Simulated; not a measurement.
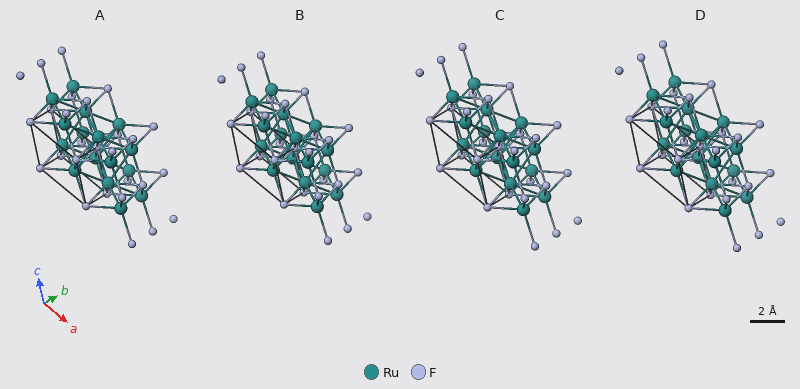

4 geometries from one relaxation of crystalline Ru₂F (a generated structure, set up in I4/mmm) (coarse preliminary run), in shuffled order. The picture is a ball-and-stick view of the cell of the calculation, repeated 2 × 2 × 2 with one cell outlined, seen slightly off an axis.

Level of theory: DFT PBE, scalar-relativistic, plane waves, PAW. (plane-wave cutoff 420 eV; k-point mesh 6 × 6 × 6; occupations gaussian; smearing width 0.1 eV; collinear spin; cell and atoms relaxed; force threshold 0.04 eV/Å; at most 70 steps)

Question: Order the frames from highest to lowest energy.

Answer: B, A, C, D. They are steps 0, 1, 2, 8, at +2.228 eV per cell of the calculation, +0.609 eV per cell of the calculation, +0.158 eV per cell of the calculation relative to the last. The atoms keep their places relative to the cell (all moves are under 0.005 Å). The volume changes by +32.9 %, with a = b = c 3.497 → 3.849 Å (+10.1 %), α 118.1° → 118.4°, β 118.1° → 118.4°, γ 93.2° → 92.8°. Near-neighbour distances that change, for instance: Ru–Ru 2.402 → 2.654 Å, Ru–Ru 2.541 → 2.787 Å, F–Ru 2.161 → 2.376 Å. The space group stays I4/mmm (No. 139). After 6 accepted moves (8 points after the start) the energy has fallen by 2.228 eV per cell of the calculation. All forces vanish by symmetry, so only the cell relaxes. The pressure goes from 91.21 to 0.08 GPa. The SCF was repeated twice at an unchanged geometry on a basis and grid sized afresh for the cell, which shifted the energy by 0.106 eV per cell of the calculation at most. The program noted that the starting moments weren't kept.

The PBE cell relaxation behind this (3 atoms in its input) needed 24 s (wall time) on one thread of Intel Xeon Platinum 8488C (Sapphire Rapids), with a peak memory of 0.4 GiB. Command: `dft run input.yaml --threads 1 --pin off --max-ram 2560MiB --backend cpu --events-out ev --progress --plain --runs-dir out`. The host was shared with other jobs. The program was a development build.
